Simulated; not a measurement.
# Σ3 (112) boundary in fcc Rh, starting shift (0, 0.5): structure and resistance, part 3 of 3

How much does the Σ3 (112) boundary in fcc Rh, starting shift (0, 0.5) reflect electrons?

unnamed code; plane-wave DFT, PBE, PAW files; relaxation of a bicrystal slab with its lowest layers held; PAW set soft_1 (the session's first sound run).

So far. Step 3 (Transmission across the boundary): Over the solved energies the transmission per spin lies between 2.75 and 2.97, out of 5.23 channels of the lead on average (up to 5.36). Step 4 (Specific resistance): Averaged over the energies near the Fermi level, 53.9 % of the channels pass, which makes 0.373 fΩ m².

## (5) Single-crystal slab for reference

This step: plane-wave DFT, PBE, PAW files; relaxation of a single-crystal slab with its lowest layers held; PAW set soft_1.

System of this step: Rh slab, plane (1, 1, 2). The cell holds 25 atoms: 25 Rh. Its edges and angles: a = 2.689 Å, b = 6.587 Å, c = 29.631 Å, α = 90.0°, β = 90.0°, γ = 90.0°. It derives from Rh. Vacuum lies along c.

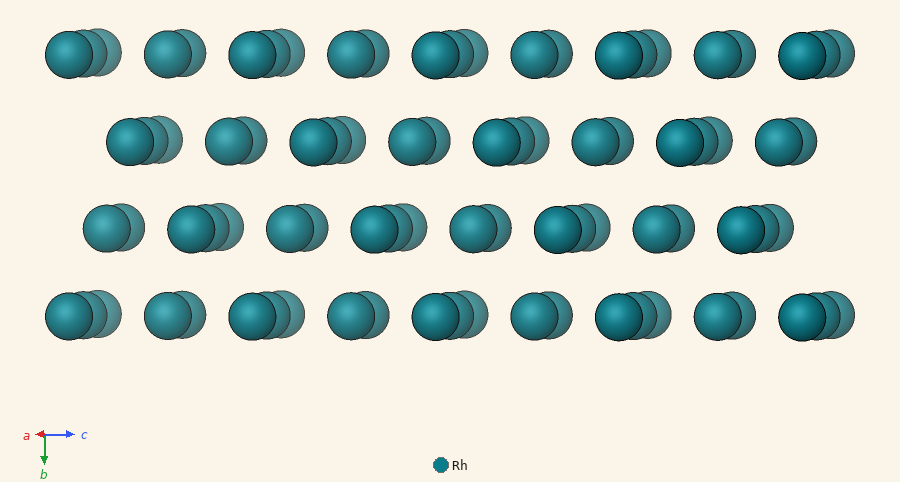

The cell of this step (rhodium blue). 2×1×1 cells are drawn. Some periodic images of atoms are drawn too.

The input, input.yaml:

```yaml
crystal:
  lattice:
    - [2.6891977995, 0.0, 0.0]
    - [0.0, 6.5871624263, 0.0]
    - [0.0, 0.0, 29.6313088808]
  atoms:
    - { symbol: Rh, position: [0.9999999996, 1.0e-10, 0.1687404367] }
    - { symbol: Rh, position: [0.4999999996, 0.6666666668, 0.19493923] }
    - { symbol: Rh, position: [0.9999999996, 0.3333333334, 0.2211380233] }
    - { symbol: Rh, position: [0.4999999996, 1.0e-10, 0.2473368166] }
    - { symbol: Rh, position: [0.9999999996, 0.6666666668, 0.2735356099] }
    - { symbol: Rh, position: [0.4999999996, 0.3333333334, 0.2997344032] }
    - { symbol: Rh, position: [0.9999999997, 1.0e-10, 0.3259331965] }
    - { symbol: Rh, position: [0.4999999997, 0.6666666668, 0.3521319898] }
    - { symbol: Rh, position: [0.9999999997, 0.3333333334, 0.3783307831] }
    - { symbol: Rh, position: [0.4999999997, 1.0e-10, 0.4045295764] }
    - { symbol: Rh, position: [0.9999999997, 0.6666666667, 0.4307283697] }
    - { symbol: Rh, position: [0.4999999998, 0.3333333334, 0.456927163] }
    - { symbol: Rh, position: [0.9999999998, 1.0e-10, 0.4831259563] }
    - { symbol: Rh, position: [0.4999999998, 0.6666666667, 0.5093247496] }
    - { symbol: Rh, position: [0.9999999998, 0.3333333334, 0.5355235429] }
    - { symbol: Rh, position: [0.4999999998, 0.0, 0.5617223362] }
    - { symbol: Rh, position: [0.9999999999, 0.6666666667, 0.5879211295] }
    - { symbol: Rh, position: [0.4999999999, 0.3333333334, 0.6141199229] }
    - { symbol: Rh, position: [0.9999999999, 0.0, 0.6403187162] }
    - { symbol: Rh, position: [0.4999999999, 0.6666666667, 0.6665175095] }
    - { symbol: Rh, position: [0.9999999999, 0.3333333334, 0.6927163028] }
    - { symbol: Rh, position: [0.4999999999, 0.0, 0.7189150961] }
    - { symbol: Rh, position: [1.0, 0.6666666667, 0.7451138894] }
    - { symbol: Rh, position: [0.5, 0.3333333333, 0.7713126827] }
    - { symbol: Rh, position: [0.0, 0.0, 0.797511476] }
kpoints:
  mp_grid: { grid: [9, 4, 1] }
hamiltonian:
  xc: pbe
  pseudopotentials: { kind: paw, paw: { folder: soft_1 } }
scf:
  occupations: { method: fermi_dirac, width: 0.1 }
relax:
  f_tol: 0.03
  max_steps: 80
  constraints: [{ sites: [0, 1, 2, 3] }]
```

Run with:

```sh
dft run input.yaml --threads 4 --pin off --max-ram 15360MiB --backend cpu --events-out ev --progress --plain --runs-dir out
```

Numbers of over 12 decimals in the logs are rounded to 6 here.

Output:

```text
Warning: crystal.symmetry: narrowed to the stabiliser of the relax constraints — unitary ops 4 → 2; lowered at sites 0, 1, 2, 3, 21, 22, 23, 24 (the operations that carried what is held of a site onto what its image site leaves free; the constrained walk keeps no symmetry that its constraints do not admit)
[...]
Crystal: 25 atoms, lattice volume = 524.894 Å³
Basis set: ecut = 420 eV, 10321 PW (Γ), exchange–correlation on 36×90×400 points (8 copies of the dense FFT grid, shifted against one another)
Bands: 255, of which v1, the nominal top of the filled ones, is band 213 counted from 1 (212 counted from 0)
Symmetry: 2 space group operations
k-points: 15 of 36 (time reversal used)
[...]
SCF iter   1: F=—  HF=-160079.975637 eV  |F-HF|=—  |Δ(HF+E_count)|=         —  Δρ=8.51e-2  dr2=5.16e1  ethr=3.10e-3  ⟨swp⟩=6.1  Hψ=13012  notcnv=0  defer=76
[...]
SCF iter   9: F=-160068.569640 eV  HF=-160068.569648 eV  |F-HF|=8.59e-6  |Δ(HF+E_count)|=   8.99e-6  Δρ=3.68e-5  dr2=1.16e-5  ethr=5.29e-9  ⟨swp⟩=4.9  Hψ=12688  notcnv=0
SCF 1 converged in 9 iterations: F = -160068.569640 eV  dr2 = 1.16e-5
[...]
relax step   1: F+E_penalty+E_count = -160068.56963982 eV  Δ(F+E_penalty+E_count) = +0.000e0 eV  max|allowed force component| = 5.763e-1 eV/Å  Δτ_max = 0.0000 Å  (9 SCF iters, dr2 threshold 2.25e-5 eV, accepted)
[...]
SCF iter   7: F=-160068.645257 eV  HF=-160068.645262 eV  |F-HF|=4.98e-6  |Δ(HF+E_count)|=   2.52e-6  Δρ=1.58e-5  dr2=5.97e-6  ethr=4.88e-9  ⟨swp⟩=4.4  Hψ=11471  notcnv=0
SCF 2 converged in 7 iterations: F = -160068.645257 eV  dr2 = 5.97e-6
[...]
relax step   2: F+E_penalty+E_count = -160068.64525653 eV  Δ(F+E_penalty+E_count) = -7.562e-2 eV  max|allowed force component| = 3.223e-1 eV/Å  Δτ_max = 0.1942 Å  (7 SCF iters, dr2 threshold 2.08e-5 eV, accepted)
SCF iter   1: F=—  HF=-160068.662766 eV  |F-HF|=—  |Δ(HF+E_count)|=         —  Δρ=2.52e-3  dr2=1.08e-1  ethr=1.35e-4  ⟨swp⟩=3.3  Hψ=6949  notcnv=0  defer=152
[...]
SCF iter   6: F=-160068.656823 eV  HF=-160068.656827 eV  |F-HF|=3.98e-6  |Δ(HF+E_count)|=   8.50e-7  Δρ=2.09e-5  dr2=4.95e-6  ethr=1.53e-9  ⟨swp⟩=4.8  Hψ=12919  notcnv=0
SCF 3 converged in 6 iterations: F = -160068.656823 eV  dr2 = 4.95e-6
relax step   3: F+E_penalty+E_count = -160068.65682269 eV  Δ(F+E_penalty+E_count) = -1.157e-2 eV  max|allowed force component| = 5.886e-2 eV/Å  Δτ_max = 0.0311 Å  (6 SCF iters, dr2 threshold 6.49e-6 eV, accepted)
SCF iter   1: F=—  HF=-160068.659699 eV  |F-HF|=—  |Δ(HF+E_count)|=         —  Δρ=8.74e-4  dr2=7.16e-3  ethr=3.97e-5  ⟨swp⟩=3.4  Hψ=6840  notcnv=0  defer=152
[...]
SCF iter   7: F=-160068.657272 eV  HF=-160068.657272 eV  |F-HF|=1.55e-8  |Δ(HF+E_count)|=   1.68e-8  Δρ=1.22e-6  dr2=2.01e-8  ethr=2.35e-11  ⟨swp⟩=4.5  Hψ=12220  notcnv=0
SCF 4 converged in 7 iterations: F = -160068.657272 eV  dr2 = 2.01e-8
relax step   4: F+E_penalty+E_count = -160068.65727157 eV  Δ(F+E_penalty+E_count) = -4.489e-4 eV  max|allowed force component| = 1.419e-2 eV/Å  Δτ_max = 0.0099 Å  (7 SCF iters, accepted)
SCF converged after 7 iterations
Free energy (F): -160068.657272 eV
[...]
Internal energy: -160067.419876 eV  (E = F + TS)
E sigma→0 (E₀):  -160068.038574 eV
Entropy (-TS):   -1.237396 eV (-49.496 meV/atom)
Fermi energy:    12.986589 eV
[...]
--- Forces (eV/Å), atoms counted from 1 ---
  atom   1  Rh     0.00000000    -0.16158921     0.58770067
  atom   2  Rh     0.00000000     0.12163835     0.11743253
  atom   3  Rh    -0.00000000     0.08149144    -0.42257579
  atom   4  Rh    -0.00000000    -0.03310254    -0.28005257
  atom   5  Rh     0.00000000    -0.00123039     0.00172171
  atom   6  Rh    -0.00000000    -0.00070452    -0.00045266
  atom   7  Rh    -0.00000000     0.00001287    -0.00211516
  atom   8  Rh     0.00000000     0.00004871    -0.00297660
  atom   9  Rh     0.00000000    -0.00070758    -0.00075267
  atom  10  Rh     0.00000000    -0.00084782     0.00038615
  atom  11  Rh    -0.00000000    -0.00041557     0.00097380
  atom  12  Rh     0.00000000     0.00026301    -0.00124819
  atom  13  Rh    -0.00000000     0.00002439    -0.00027125
  atom  14  Rh     0.00000000    -0.00052556     0.00292889
  atom  15  Rh     0.00000000    -0.00157806    -0.00061146
  atom  16  Rh    -0.00000000    -0.00080284    -0.00248650
  atom  17  Rh    -0.00000000    -0.00020209    -0.00110680
  atom  18  Rh    -0.00000000     0.00246228     0.00100832
  atom  19  Rh     0.00000000    -0.00003532     0.00920178
  atom  20  Rh     0.00000000     0.00040360     0.00053365
  atom  21  Rh    -0.00000000    -0.00571782    -0.00279042
  atom  22  Rh    -0.00000000     0.00228700    -0.01199242
  atom  23  Rh     0.00000000    -0.00461156     0.01418908
  atom  24  Rh     0.00000000     0.00924775    -0.00288437
  atom  25  Rh     0.00000000    -0.00580543    -0.00375455
  max |Σ_I F_I| component: 5.18e-6 eV/Å
--- Relaxed structure (4 steps of the walk, 4 accepted, 0 SCFs on fresh bases) ---
  F+E_penalty+E_count = -160068.65727157 eV   max|allowed force component| = 1.419e-2 eV/Å
  atoms:
    - { symbol: Rh, position: [1.0, 5.0e-11, 0.168740436682] }
    - { symbol: Rh, position: [0.5, 0.66666666675, 0.194939] }
    - { symbol: Rh, position: [1.0, 0.33333333335, 0.221138] }
    - { symbol: Rh, position: [0.5, 5.0e-11, 0.247337] }
    - { symbol: Rh, position: [1.0, 0.663481, 0.273560] }
    - { symbol: Rh, position: [0.5, 0.331165, 0.300015] }
    - { symbol: Rh, position: [1.0, -0.00133595, 0.326185] }
    - { symbol: Rh, position: [0.5, 0.665393, 0.352539] }
    - { symbol: Rh, position: [1.0, 0.331205, 0.379258] }
    - { symbol: Rh, position: [0.5, -0.00279649, 0.406042] }
    - { symbol: Rh, position: [1.0, 0.663413, 0.432260] }
    - { symbol: Rh, position: [0.5, 0.330336, 0.458828] }
    - { symbol: Rh, position: [1.0, -0.00323802, 0.485331] }
    - { symbol: Rh, position: [0.5, 0.663340, 0.512066] }
    - { symbol: Rh, position: [1.0, 0.330176, 0.538505] }
    - { symbol: Rh, position: [0.5, -0.00370554, 0.564604] }
    - { symbol: Rh, position: [1.0, 0.662611, 0.591795] }
    - { symbol: Rh, position: [0.5, 0.328321, 0.618071] }
    - { symbol: Rh, position: [1.0, -0.00549895, 0.644479] }
    - { symbol: Rh, position: [0.5, 0.662241, 0.671411] }
    - { symbol: Rh, position: [1.0, 0.330484, 0.696622] }
    - { symbol: Rh, position: [0.5, -0.00676535, 0.723079] }
    - { symbol: Rh, position: [1.0, 0.659515, 0.751875] }
    - { symbol: Rh, position: [0.5, 0.327721, 0.774695] }
    - { symbol: Rh, position: [8.943303853501594e-18, 0.000156673, 0.799377] }
```

It took 4.5 min on 4 threads of Arm Neoverse V1, shared host; peak memory 3.2 GiB; 18 min of CPU time.

The steps of the relaxation:

| step | energy less that of the first step (eV) | largest force component (eV/Å) |
| --- | --- | --- |
| 1 | 0.0000 | 0.5763 |
| 2 | -0.0756 | 0.3223 |
| 3 | -0.0872 | 0.0589 |
| 4 | -0.0876 | 0.0142 |

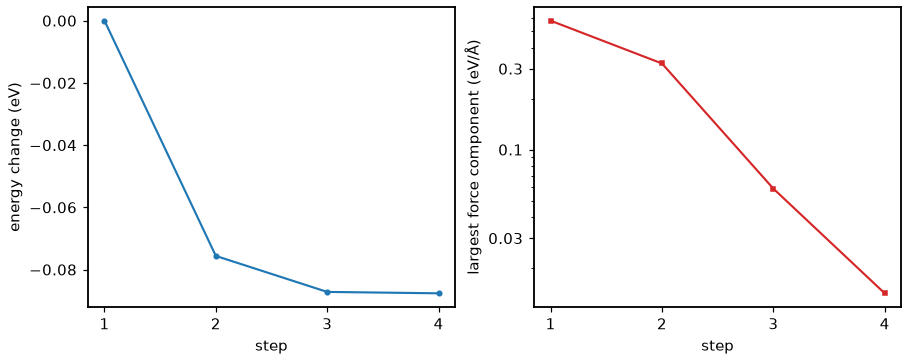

Energy and largest force along the relaxation.

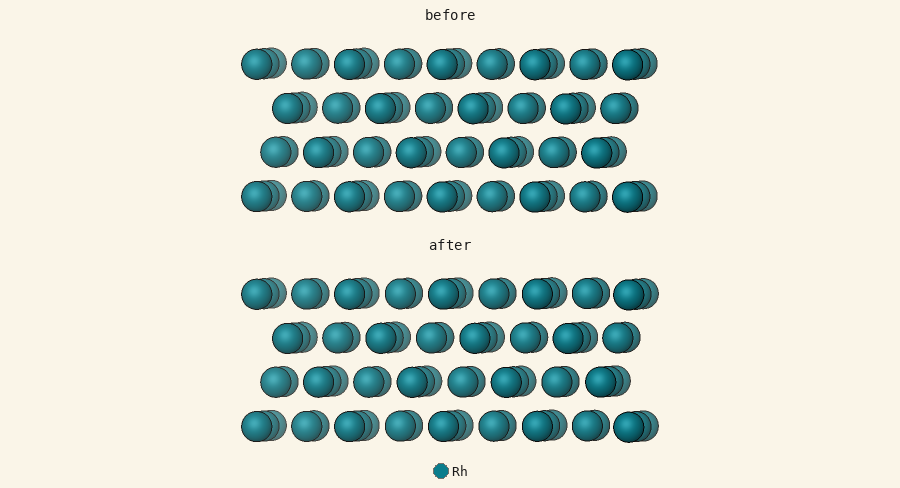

The structure before and after the relaxation, drawn at the same scale.

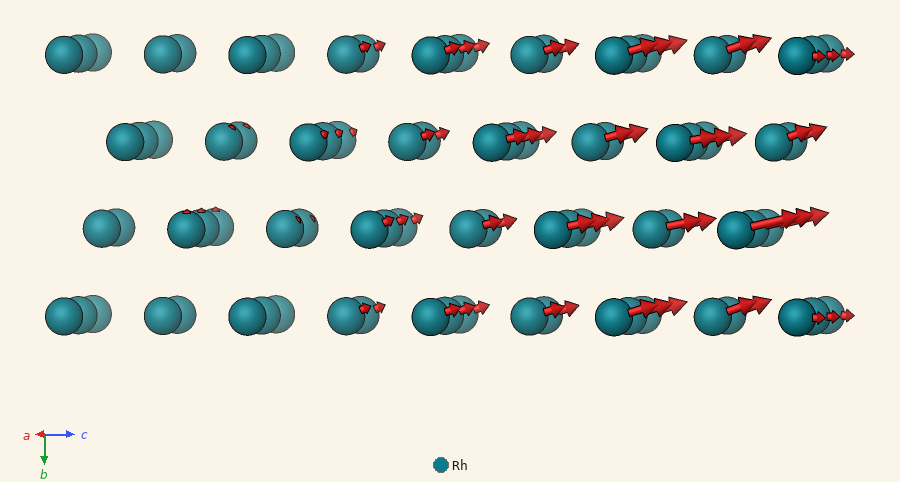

Displacements in the relaxation, exaggerated; the longest in the cell stands for 0.21 Å. 2×1×1 cells are drawn. Some periodic images of atoms are drawn too.

The atoms that moved most (Å):

| atom | dx | dy | dz | length |
| --- | --- | --- | --- | --- |
| Rh23 | 0.000 | -0.047 | 0.200 | 0.206 |
| Rh20 | 0.000 | -0.029 | 0.145 | 0.148 |
| Rh22 | 0.000 | -0.045 | 0.123 | 0.131 |
| Rh19 | 0.000 | -0.036 | 0.123 | 0.128 |
| Rh18 | 0.000 | -0.033 | 0.117 | 0.122 |
| Rh17 | 0.000 | -0.027 | 0.115 | 0.118 |
| Rh21 | 0.000 | -0.019 | 0.116 | 0.117 |
| Rh24 | 0.000 | -0.037 | 0.100 | 0.107 |

Final coordinates:

```
Rh
1.0
     2.68920    0.00000    0.00000
     0.00000    6.58716    0.00000
     0.00000    0.00000   29.63131
Rh
25
Direct
  0.00000 0.00000 0.16874
  0.50000 0.66667 0.19494
  0.00000 0.33333 0.22114
  0.50000 0.00000 0.24734
  0.00000 0.66348 0.27356
  0.50000 0.33117 0.30001
  0.00000 0.99866 0.32619
  0.50000 0.66539 0.35254
  0.00000 0.33121 0.37926
  0.50000 0.99720 0.40604
  0.00000 0.66341 0.43226
  0.50000 0.33034 0.45883
  0.00000 0.99676 0.48533
  0.50000 0.66334 0.51207
  0.00000 0.33018 0.53851
  0.50000 0.99629 0.56460
  0.00000 0.66261 0.59179
  0.50000 0.32832 0.61807
  0.00000 0.99450 0.64448
  0.50000 0.66224 0.67141
  0.00000 0.33048 0.69662
  0.50000 0.99323 0.72308
  0.00000 0.65952 0.75187
  0.50000 0.32772 0.77470
  0.00000 0.00016 0.79938
```

This step gave:

* free energy: -160068.6573 eV
* energy at zero smearing: -160068.0386 eV
* Fermi energy: 12.99 eV

The largest force component on a free atom ends at 0.014 eV/Å, under the tolerance of 0.03, after 4 steps.

## (6) Bulk reference

This step: plane-wave DFT, PBE, PAW files; bulk reference; PAW set soft_1.

System of this step: Rh. It takes space group Fm-3m (No. 225, cubic). The conventional cell has a = 3.803 Å, b = 3.803 Å, c = 3.803 Å, α = 90.00°, β = 90.00°, γ = 90.00°. Nearest to Rh lie 12 Rh at 2.69 Å.

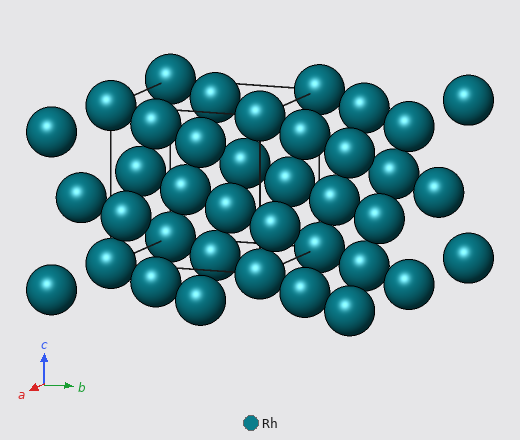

The cell of this step (rhodium blue). 2×2×1 conventional cells are drawn. Some periodic images of atoms are drawn too.

input.yaml, the sections that differ from step 5:

```yaml
crystal:
  lattice:
    - [0.0, 1.90155, 1.90155]
    - [1.90155, 0.0, 1.90155]
    - [1.90155, 1.90155, 0.0]
  atoms:
    - { symbol: Rh, position: [0.0, 0.0, 0.0] }
kpoints:
  mp_grid: { grid: [20, 20, 20] }
# hamiltonian, scf: as in step 5
# relax: removed
```

Output:

```text
[...]
Crystal: 1 atoms, lattice volume = 13.752 Å³
Basis set: ecut = 420 eV, 283 PW (Γ)
Bands: 13, of which v1, the nominal top of the filled ones, is band 9 counted from 1 (8 counted from 0)
Symmetry: 48 space group operations
[...]
k-points: 256 of 8000
[...]
SCF iter   1: F=—  HF=-6403.420357 eV  |F-HF|=—  |Δ(HF+E_count)|=         —  Δρ=1.10e-1  dr2=1.56e0  ethr=3.10e-3  ⟨swp⟩=5.0  Hψ=17920  notcnv=0
[...]
SCF iter   6: F=-6402.953235 eV  HF=-6402.953235 eV  |F-HF|=1.15e-10  |Δ(HF+E_count)|=   1.45e-7  Δρ=6.01e-6  dr2=1.55e-9  ethr=5.88e-10  ⟨swp⟩=2.0  Hψ=6594  notcnv=0
SCF 1 converged in 6 iterations: F = -6402.953235 eV  dr2 = 1.55e-9
[...]
SCF converged after 6 iterations
Free energy (F): -6402.953235 eV
[...]
Internal energy: -6402.909552 eV  (E = F + TS)
E sigma→0 (E₀):  -6402.931393 eV
Entropy (-TS):   -0.043682 eV (-43.682 meV/atom)
Fermi energy:    22.404899 eV
[...]
```

Wall time 0.71 s (4 threads); peak memory 0.29 GiB; 2.3 s of CPU time.

This step gave:

```yaml
free_energy: -6402.9532 eV
energy_at_zero_smearing: -6402.9314 eV
fermi_energy: 22.40 eV
```

## (7) Boundary energy

This step: plane-wave DFT, PBE, PAW files; bicrystal less single-crystal slab less bulk atoms, a boundary area; PAW set soft_1.

This step gave:

* excess energy of the cell: 1.078 eV
* boundary energy: 0.9749 J/m²

The boundary costs 0.97 J/m².

By hand: 1.08 eV / 17.71 Å² × 16.02 = 0.975 J/m².

## (8) Outcome

* specific resistance of the boundary: 0.373 fΩ m²
* share of channels that pass: 0.539
* boundary energy: 0.975 J/m²

The boundary has a specific resistance of 0.37 fΩ m² and an energy of 0.97 J/m². The boundary reflects 46 % of the channels; 0.37 fΩ m² is 3.7×10⁻¹² Ω·cm². One starting structure was relaxed; another shift or atom count at the boundary may lie lower.

[Logs are printed without paths, hosts, clocks, repeated set-up lines and the standing remarks that a program may print on its own settings, such as how far it seeks lower states.]

[Hosts, paths, dates, database ids (printed as entryN), source tags and the programs' standing remarks are cut or masked in the printed files.]
